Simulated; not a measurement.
**Single-point calculation of Cu (charge −6)**

The run: single-point calculation of Cu (Im-3m, 1 atom in the cell, total charge −6). Method and program: DFT, LDA, all-electron LAPW, no spin polarisation.

Some settings of this run were made unusual or wrong on purpose.

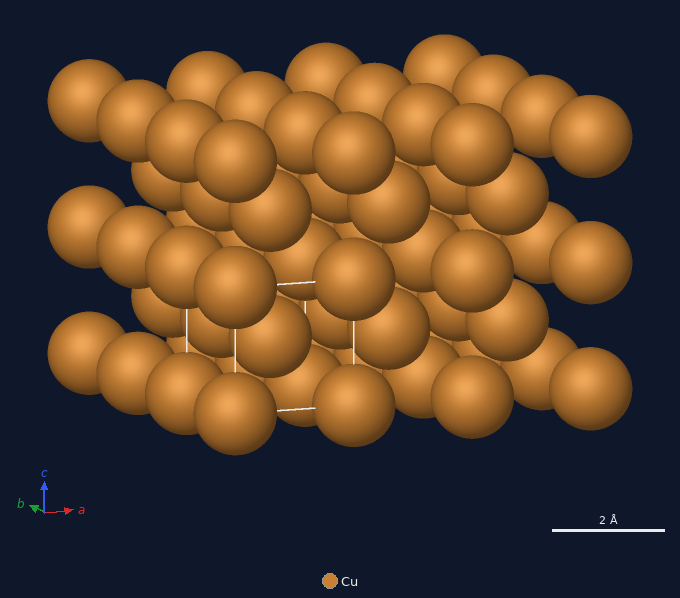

**Figure 1.** The structure (spheres-only view of the cell 2 times as large as that of the calculation, set on its symmetry axes, repeated 3 × 3 × 2, seen slightly off an axis). An atom can appear more than once, as a periodic image.

Input file
```yaml
crystal:
  lattice:
    - [-1.145521505, 1.145521505, 1.145521505]
    - [1.145521505, -1.145521505, 1.145521505]
    - [1.145521505, 1.145521505, -1.145521505]
  atoms:
    - { symbol: Cu, position: [0.0, 0.0, 0.0] }
kpoints:
  mp_grid: { grid: [19, 19, 19] }
scf:
  occupations: { method: fermi_dirac, width: 0.08 }
  max_iter: 50
hamiltonian:
  xc: lda
  pseudopotentials: { kind: all_electron, lapw: { basis_error: 0.001 } }
output:
  forces: true
  stress: true
  eigenvalues: true
  populations: true
total_charge: -6
```

Command:
```bash
dft run input.yaml --threads 1 --pin off --max-ram 2048MiB --backend cpu --events-out ev --progress --plain --runs-dir out
```

Log
```
Cu: projections on atomic orbitals take those of the free atom 1s2 2s2 2p6 3s2 3p6 3d10 4s1, of charge +0.00 (hamiltonian.pseudopotentials.projection_atoms)
LAPW: plane waves up to 11.762 Å⁻¹, error target 1.0e-3 eV per atom; small_component_spin mean_spin; Cu in spheres of 0.992 Å, 19 of its electrons in bands, Dirac shells [] (how accurate: hamiltonian.pseudopotentials.lapw.basis_error, Limitations)
Engine: dft, aarch64-unknown-linux-gnu
Pseudopotentials: kind: all_electron
Pseudopotential: Cu, LAPW, valence charge 19, lapw/all_electron/scalar/gaussian/Cu, Koelling and Harmon's equation, gaussian nucleus
Functional definition: SPW92
  exchange = slater_x
  correlation = pw_c
Crystal: 1 atoms, lattice volume = 6.013 Å³
Basis set: ecut = 527.1140109673033 eV, 177 PW (Γ), exchange–correlation at level 2
Bands: 17, of which v1, the nominal top of the filled ones, is band 13 counted from 1 (12 counted from 0)
Symmetry: 48 space group operations
Space group: Im-3m (ITA 229), of the structure as read, at distance tolerance 1.8e-5 Å
k-points: 220 of 6859
Non-local potential: Cu, projectors of the file, none
Initial density: superposition of atomic densities (chi_scale 0.1, normalization cell)
Initial wavefunctions: plane waves of lowest kinetic energy (no species holds an atomic orbital)
Functional: x = slater, c = lda
SCF iter   1: F=—  HF=-44878.544198 eV  |F-HF|=—  |Δ(HF+E_count)|=         —  Δρ=1.29e0  dr2=3.49e1  ethr=1.00e-1  ⟨swp⟩=3.0  Hψ=16688  notcnv=0
preconditioner: auto → none  [metal: Δε(μ)=0.059 eV  Ē_g=32.643 eV  σ=0.080 eV  W_gap=0.18  n_scr=0 (ndim 8)  ℏωp=62.4 eV  f_vac=0.000  D(μ)=0.73/eV (n_scr^D=12)]
iter 2 solved again at ethr=5.29e-3 eV; its pass at ethr=1.00e-1 eV (dr2=1.32e0 eV) is discarded
SCF iter   2: F=—  HF=-44704.987853 eV  |F-HF|=—  |Δ(HF+E_count)|=    1.74e2  Δρ=2.49e-1  dr2=1.32e0  ethr=5.29e-3  ⟨swp⟩=2.0  Hψ=21037  notcnv=0  defer=1
SCF iter   3: F=—  HF=-44650.194945 eV  |F-HF|=—  |Δ(HF+E_count)|=    5.48e1  Δρ=1.97e-2  dr2=4.13e-3  ethr=5.29e-3  ⟨swp⟩=3.5  Hψ=13038  notcnv=0
SCF iter   4: F=—  HF=-44649.309839 eV  |F-HF|=—  |Δ(HF+E_count)|=   8.85e-1  Δρ=1.80e-2  dr2=7.27e-3  ethr=1.65e-5  ⟨swp⟩=3.0  Hψ=13376  notcnv=0  defer=1
SCF iter   5: F=—  HF=-44649.297918 eV  |F-HF|=—  |Δ(HF+E_count)|=   1.19e-2  Δρ=1.17e-3  dr2=2.05e-5  ethr=1.65e-5  ⟨swp⟩=2.5  Hψ=9538  notcnv=0
SCF iter   6: F=—  HF=-44649.295635 eV  |F-HF|=—  |Δ(HF+E_count)|=   2.28e-3  Δρ=4.06e-4  dr2=2.62e-6  ethr=8.21e-8  ⟨swp⟩=3.0  Hψ=11298  notcnv=0
SCF iter   7: F=—  HF=-44649.295618 eV  |F-HF|=—  |Δ(HF+E_count)|=   1.69e-5  Δρ=1.03e-4  dr2=1.96e-7  ethr=1.05e-8  ⟨swp⟩=2.0  Hψ=9399  notcnv=0
SCF iter   8: F=—  HF=-44649.295618 eV  |F-HF|=—  |Δ(HF+E_count)|=   4.58e-7  Δρ=3.42e-5  dr2=2.18e-8  ethr=7.83e-10  ⟨swp⟩=2.0  Hψ=9399  notcnv=0
SCF iter   9: F=-44649.295617 eV  HF=-44649.295617 eV  |F-HF|=3.38e-8  |Δ(HF+E_count)|=   9.10e-8  Δρ=1.21e-5  dr2=2.68e-9  ethr=8.73e-11  ⟨swp⟩=2.1  Hψ=9411  notcnv=0
SCF 1 converged in 9 iterations: F = -44649.295617 eV  dr2 = 2.68e-9
SCF converged after 9 iterations
Free energy (F): -44649.295617 eV
Harris-Foulkes:  -44649.295617 eV  (|F-HF|=3.38e-8)
Internal energy: -44649.286457 eV  (E = F + TS)
E sigma→0 (E₀):  -44649.291037 eV
Entropy (-TS):   -0.009161 eV (-9.161 meV/atom)
Fermi energy:    61.008251 eV
--- Per-component energies (eV) ---
  E_band       = 319.444011
  E_kinetic    = 46417.445583
  E_xc         = -1916.281624
  E_electrostatic = -89150.450415  (all electrons and nuclei)
  E_smearing   = -0.009161  (= −TS)
  E_closure    = 0.000000  (closes the sum)
  E_deformation_potential = -263.187153  (in the stress; not in F)
  E_atoms      = -44960.173863  (free atoms, spherical and without spin; not in F)
  Σ components = -44649.295617   (vs F -44649.295617, Δ=0.00e0)
  Basis errors (estimates in eV, not in F): energy 3.1e-4 per atom: plane waves 2.8e-4 (1.4e-4 summed), levels above the bands 4.3e-106, relativity 1.1e-7, radial functions 2.9e-5, core shells 9.6e-8; eigenvalues (radial functions only) 4.7e-5; not estimated: angular momenta, meshes, grids; target (lapw.basis_error) 1.0e-3; muffin-tin radii Cu 0.992 Å
--- Forces (eV/Å), atoms counted from 1 ---
  atom   1  Cu     0.00000000     0.00000000     0.00000000
  max |Σ_I F_I| component: 3.70e-32 eV/Å
--- Stress (GPa, compression-positive) ---
     2042.651171       0.000000       0.000000
        0.000000    2042.651171       0.000000
        0.000000       0.000000    2042.651171
  P = ⅓ Tr σ = 2042.6512 GPa (20426.512 kbar)
--- Band table (eV; the first three rows and the last of 220) ---
  k-point 0: bands = ["-73.5875", "-30.9041", "-30.9041", "-30.9041", "17.1700", "31.8405", "31.8405", "31.8405", "35.3413", "35.3413", "63.3686", "63.3686", "63.3686", "74.5773", "74.5773", "81.0740", "81.0740"]
  k-point 1: bands = ["-73.5767", "-30.9517", "-30.9182", "-30.9046", "17.3589", "31.7451", "31.8098", "31.9812", "35.2275", "35.3462", "63.0074", "63.3365", "63.5324", "74.0128", "75.0437", "79.3277", "79.4856"]
  k-point 2: bands = ["-73.5456", "-31.0884", "-30.9589", "-30.9058", "17.9133", "31.4748", "31.6805", "32.3961", "34.9639", "35.3648", "61.9588", "63.1028", "63.9895", "73.0909", "75.9790", "76.6961", "77.6546"]
  k-point 219: bands = ["-72.9159", "-32.0264", "-32.0170", "-32.0170", "24.9439", "24.9540", "37.5903", "37.5903", "37.7568", "45.1927", "45.8542", "45.8542", "57.7147", "57.9253", "66.7150", "84.5184", "100.3145"]
--- Löwdin populations: 1 site ---
  site symbol       q [e]
     0     Cu     29.8978
  spilling = 0.145776 (of n_electrons = 35.000000)
```

File populations.tsv
```
# site	symbol	l	j	q
# orbitals = lowdin
# n_electrons = 35.000000
# spilling = 0.145776
# projection_atom_Cu: 1s2 2s2 2p6 3s2 3p6 3d10 4s1
0	Cu	0_1S	-	1.999996
0	Cu	0_2S	-	1.999914
0	Cu	0_3S	-	1.998460
0	Cu	0_4S	-	1.972212
0	Cu	1_2P	-	5.999979
0	Cu	1_3P	-	5.996633
0	Cu	2_3D	-	9.930654
```

What the run reported

| quantity | value |
| --- | --- |
| outcome | converged |
| space group (tolerance 0.01 Å) | Im-3m (229) |
| electrons in bands (core shells apart) | 25 |
| free energy | −44649.2956 eV |
| Fermi energy | 61.008 eV |
| pressure | 2042.65 GPa |
| largest force (length of the vector) | under 0.001 eV/Å |
| hardware | 1 thread of Arm Neoverse V2, 112 GiB of memory available, shared host |
| wall time | 22 s |
| peak memory | 0.4 GiB |

Diagnosis

The input was spoiled on purpose: a charge that the system can't hold (`total_charge`). The cell cannot bind or give up so many electrons; the background charge dominates. The program still converged, but the numbers can't be taken as results for the intended system. The cell is charged and computed with a neutralising background, so its energy and pressure depend on the cell and aren't those of a real crystal.
